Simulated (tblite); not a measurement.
Run report: C2H5O (charge +1), frequency calculation

C2H5O, charge +1, computed with GFN2-xTB harmonic vibrations, gas phase (tblite 0.8.0).

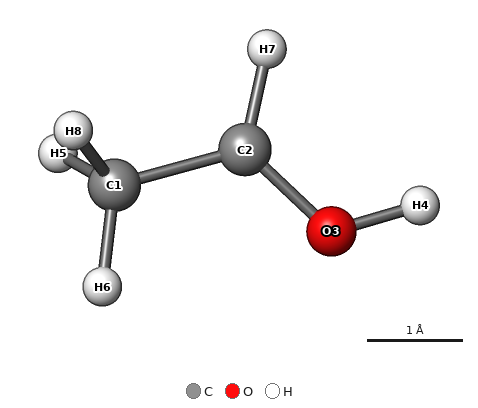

**Figure 1.** The input geometry (ball-and-stick view, seen at a tilt; atoms are numbered from 1 in the order of the input).

## The input
```
{"job": {"kind": "ir", "xc": "GFN2-xTB", "basis": "xTB"}, "charge": 1, "multiplicity": 1}
C     -1.084742     0.022888     0.803923
C     -0.939210     0.503502    -0.542593
O     -0.011063     1.289609    -0.847523
H      0.074281     1.606985    -1.771363
H     -1.076097    -1.074788     0.806806
H     -0.325012     0.417103     1.476932
H     -1.660091     0.164838    -1.295267
H     -2.091684     0.254050     1.173841
```

The first line tells a small driver script what to run in tblite; the rest is the geometry in Å.

Run on 1 CPU thread, shared host.

Launch command:
```bash
OMP_NUM_THREADS=1 python <driver script> task.json out
```

## The program's output
```
mode    cm-1     km/mol
  1     169.0     13.61
  2     464.3     18.61
  3     642.2    202.07
  4     882.3     26.66
  5     962.2     13.29
  6     987.3     28.74
  7    1041.9    198.58
  8    1230.3     56.85
  9    1266.2    319.57
 10    1320.4     17.43
 11    1328.2     52.03
 12    1386.6     85.88
 13    1557.5    350.29
 14    2907.4     64.74
 15    2934.3     15.58
 16    2957.7     59.94
 17    3053.7     10.85
 18    3263.1    267.77
ZPE 169.598  H(298)-E 182.746  G(298)-E 103.806 kJ/mol  S 264.77 J/(mol K)
```

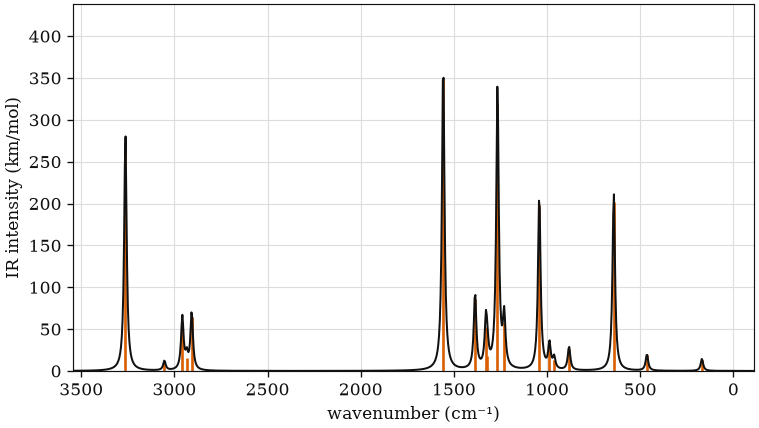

**Figure 2.** Harmonic infrared spectrum, unscaled: sticks (degenerate modes added up, dark ones marked on the axis) with a Lorentzian envelope of 16 cm⁻¹ full width, scaled to the tallest stick. 18 modes from 169 to 3263 cm⁻¹, none imaginary. The strongest line is at 1558 cm⁻¹ (350 km/mol).

## Summary

- outcome: converged
- total energy: −283.0110 eV
- zero-point energy: 40.5350 kcal/mol
- peak memory: 0.62 GiB

Time and hardware: a run of the GFN2-xTB harmonic vibrations calculation behind this (8 atoms in its input) took 0.1 s on one thread of Arm Neoverse V2. The machine was shared, so the time is rough.
